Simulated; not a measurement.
# Cu2Ni: relaxing a made-up structure, part 2 of 2

Starting from a made-up structure for Cu2Ni, the aim is the relaxed cell, its shortest contacts and, where a second run follows, its electronic structure.

DFT, PBE, plane-wave PAW, files of the set soft_1, scalar-relativistic, ferromagnetic start, cell and ions relaxed at zero pressure; PAW set soft_1 (the session's first sound run).

So far: The structure; Relaxation of the guess. The relaxed cell has a, b, c = 4.171, 2.530, 13.114 Å (conventional setting).

### 3. Bands of the relaxed cell

A second self-consistent run takes a narrower smearing and the mesh shown in its input; the bands follow along the standard path of the relaxed lattice.

This step: DFT, PBE, plane-wave PAW, files of the set soft_1, scalar-relativistic, no spin, bands and density of states at the relaxed cell; PAW set soft_1.

Input file input.yaml:

```yaml
crystal:
  lattice:
    - [4.1713213031, 0.0, 0.0]
    - [0.0, 1.2652286992, 6.5570598383]
    - [0.0, -1.2652286992, 6.5570598383]
  atoms:
    - { symbol: Cu, position: [0.5, 0.5549796732, 0.5549796732] }
    - { symbol: Cu, position: [0.0, 0.3331176792, 0.3331176792] }
    - { symbol: Cu, position: [0.0, 0.6671306842, 0.6671306842] }
    - { symbol: Cu, position: [0.0, 0.9983242648, 0.9983242648] }
    - { symbol: Ni, position: [0.5, 0.2231280512, 0.2231280512] }
    - { symbol: Ni, position: [0.5, 0.8858196475, 0.8858196475] }
kpoints:
  mp_grid: { grid: [8, 12, 12] }
  band_path:
    path:
      - [[0.0, 0.0, 0.0], [0.0, 0.25930807, -0.25930807], [0.0, 0.0, -0.5], [-0.5, 0.0, -0.5], [-0.5, 0.25930807, -0.25930807], [-0.5, 0.0, 0.0], [0.0, 0.0, 0.0], [0.0, -0.5, -0.5], [0.0, -0.25930807, -0.74069193], [-0.5, -0.25930807, -0.74069193], [-0.5, -0.5, -0.5], [0.0, -0.5, -0.5]]
      - [[-0.5, 0.0, 0.0], [-0.5, -0.5, -0.5]]
    npoints: 6
scf:
  occupations: { method: fermi_dirac, width: 0.03 }
  n_extra_bands: 10
hamiltonian:
  xc: pbe
  pseudopotentials: { kind: paw, paw: { folder: soft_1 } }
output:
  forces: true
  stress: true
  write_bands: true
  dos: { projected: true }
  write_density: true
  write_potential: true
  elf: true
  volumetric_format: npy
```

Launch:

```console
$ dft run input.yaml --threads 4 --pin off --max-ram 10240MiB --backend cpu --events-out ev --progress --plain --runs-dir out
```

Numbers of over 12 decimals in the logs are rounded to 6 here.

The log of the run:

```text
[...]
Crystal: 6 atoms, lattice volume = 69.212 Å³
Basis set: ecut = 420 eV, 1357 PW (Γ), FFT grids on a1, a2, −a2+a3, exchange–correlation on 60×90×36 points (8 copies of the dense FFT grid, shifted against one another)
Bands: 66, of which v1, the nominal top of the filled ones, is band 56 counted from 1 (55 counted from 0)
Symmetry: 4 space group operations
[...]
k-points: 215 of 1152 (time reversal used)
[...]
SCF iter   1: F=—  HF=-38193.978732 eV  |F-HF|=—  |Δ(HF+E_count)|=         —  Δρ=4.99e-1  dr2=1.51e2  ethr=3.10e-3  ⟨swp⟩=4.6  Hψ=40947  notcnv=0  defer=2
[...]
SCF iter  14: F=-38180.053325 eV  HF=-38180.053325 eV  |F-HF|=9.35e-8  |Δ(HF+E_count)|=   6.95e-8  Δρ=8.15e-6  dr2=5.78e-8  ethr=8.93e-11  ⟨swp⟩=12.0  Hψ=98046  notcnv=0
SCF 1 converged in 14 iterations: F = -38180.053325 eV  dr2 = 5.78e-8
[...]
NSCF: frozen V_eff on 74 k-points
SCF converged after 14 iterations
Free energy (F): -38180.053325 eV
[...]
Internal energy: -38180.040049 eV  (E = F + TS)
E sigma→0 (E₀):  -38180.046687 eV
Entropy (-TS):   -0.013276 eV (-2.213 meV/atom)
Fermi energy:    16.632102 eV
[...]
--- Forces (eV/Å), atoms counted from 1 ---
  atom   1  Cu     0.00000000    -0.00000000    -0.00234474
  atom   2  Cu    -0.00000000     0.00000000    -0.00359206
  atom   3  Cu    -0.00000000     0.00000000     0.00419975
  atom   4  Cu    -0.00000000     0.00000000    -0.00336601
  atom   5  Ni    -0.00000000     0.00000000    -0.00168713
  atom   6  Ni     0.00000000    -0.00000000     0.00678559
  max |Σ_I F_I| component: 4.59e-6 eV/Å
--- Stress (GPa, compression-positive) ---
        0.215506       0.000000       0.000000
        0.000000      -0.282439      -0.000000
        0.000000      -0.000000       0.108299
  P = ⅓ Tr σ = 0.0138 GPa (0.138 kbar)
--- Band table (eV; the first three rows and the last of 215) ---
  k-point 0: bands = [... 52 lower, 15.8192, 15.8447, 15.9963, 16.2940, 16.3213, 16.3791, 20.9919, 21.7123, ... 6 higher]
  k-point 1: bands = [... 52 lower, 15.7337, 16.0083, 16.0701, 16.2606, 16.4573, 16.9281, 21.0438, 21.6619, ... 6 higher]
  k-point 2: bands = [... 52 lower, 15.6528, 15.9706, 16.2087, 16.3193, 16.7278, 18.0399, 21.2024, 21.9432, ... 6 higher]
  k-point 214: bands = [... 52 lower, 15.6288, 15.9390, 15.9644, 16.1943, 16.3542, 16.5531, 17.4938, 17.7718, ... 6 higher]
```

The job ended after 39 s (4 threads of Intel Xeon Platinum 8375C at 2.90GHz (Ice Lake), shared host; peak memory 1.1 GiB; 2.6 min of CPU time).

Numbers from this step:

```
free energy             : -38180.0533 eV
energy at zero smearing : -38180.0467 eV
smearing term TS        : 0.01328 eV
Fermi energy            : 16.63 eV
pressure                : 0.01379 GPa
```

From bands.tsv, the bands that come nearest the Fermi level along the path, at its corners, in eV from the Fermi level:

```
point  band 53  band 54  band 55  band 56  band 57  band 58  band 59  band 60
    Γ    -0.81    -0.79    -0.64    -0.34    -0.31    -0.25     4.36     5.08
    X    -0.43    -0.40     0.01     0.60     0.92     3.33     3.45     6.20
    S    -0.43    -0.41     0.34     0.71     0.83     2.36     4.58     4.79
    R    -0.29    -0.22     0.77     1.06     1.23     1.36     1.60     1.84
    A    -0.30    -0.23     0.65     0.90     0.91     1.32     1.74     2.19
    Z    -0.85    -0.66    -0.55    -0.44    -0.28    -0.21    -0.14    -0.11
    Γ    -0.81    -0.79    -0.64    -0.34    -0.31    -0.25     4.36     5.08
    Y    -1.15    -0.34    -0.31    -0.09     0.65     1.64     1.84     2.38
   X1    -0.43    -0.40     0.01     0.60     0.92     3.33     3.45     6.20
   A1    -0.30    -0.23     0.65     0.90     0.91     1.32     1.74     2.19
    T    -1.00    -0.69    -0.67    -0.44    -0.28    -0.08     0.86     1.14
    Y    -1.15    -0.34    -0.31    -0.09     0.65     1.64     1.84     2.38
    Z    -0.85    -0.66    -0.55    -0.44    -0.28    -0.21    -0.14    -0.11
    T    -1.00    -0.69    -0.67    -0.44    -0.28    -0.08     0.86     1.14
```

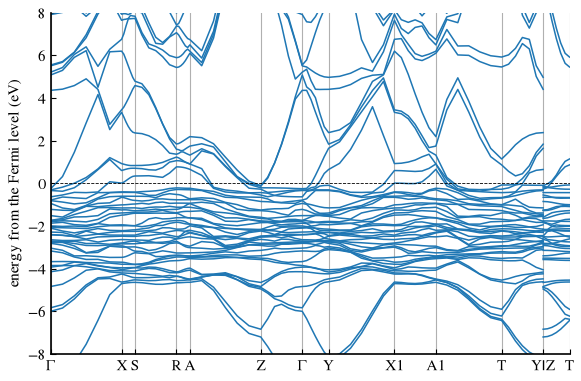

Bands along the path. 24 bands lie wholly below the window drawn.

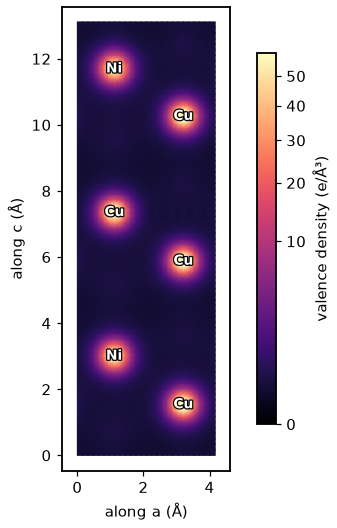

Valence density in the ac plane of the conventional cell at fractional y = 0.000, with atoms of Cu and Ni within 0.2 Å of it. It is the smooth field of the valence electrons, not physical close to the nuclei. The map starts off the cell's origin, so that atoms lie inside it. The colour scale is stretched toward low values.

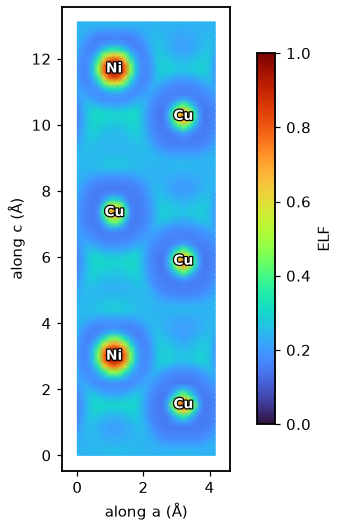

ELF in the ac plane of the conventional cell at fractional y = 0.000, with atoms of Cu and Ni within 0.2 Å of it. It is the smooth field of the valence electrons, not physical close to the nuclei. The map starts off the cell's origin, so that atoms lie inside it.

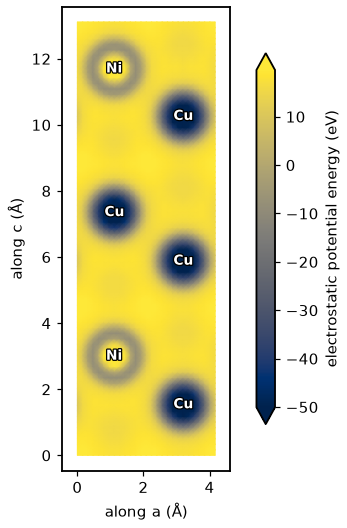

Electrostatic potential energy in the ac plane of the conventional cell at fractional y = 0.000, with atoms of Cu and Ni within 0.2 Å of it. With pseudopotentials it is smooth inside the atoms' cores, unlike the true potential. The map starts off the cell's origin, so that atoms lie inside it.

### 4. Outcome

```json
{"space group, relaxed": "Amm2", "conventional cell": "a = 4.171, b = 2.530, c = 13.114 Å; α = 90.0°, β = 90.0°, γ = 90.0°", "volume per atom": "11.54 Å³ (guess 10.47)", "total moment": "0.00 μB in the cell of 6 atoms"}
```

What this shows: Cu2Ni relaxes to Amm2 with a = 4.171, b = 2.530 and c = 13.114 Å. The guessed volume was 9 % too small. The space group Amm2 was held in the relaxation, so the end point is a stationary structure within it and may be a saddle against distortions or other arrangements. The moments died out from this one start and weren't seeded again at the relaxed cell. Bands cross the Fermi level, so it is a metal or semimetal at this level. On the 8×12×12 mesh with the narrower smearing (relaxed on 7×11×11) the largest force component is 0.007 eV/Å and the largest stress component is 0.282 GPa, against the relaxation's thresholds of 0.015 eV/Å and 0.05 GPa. The cutoff wasn't tested. No dispersion term is used, so weakly bound directions may come out too long. Nothing here tests whether the compound is stable against decomposition.

[Logs are printed without paths, hosts, clocks, repeated set-up lines and the standing remarks that a program may print on its own settings, such as how far it seeks lower states.]

[Hosts, paths, dates, database ids (printed as entryN), source tags and the programs' standing remarks are cut or masked in the printed files.]
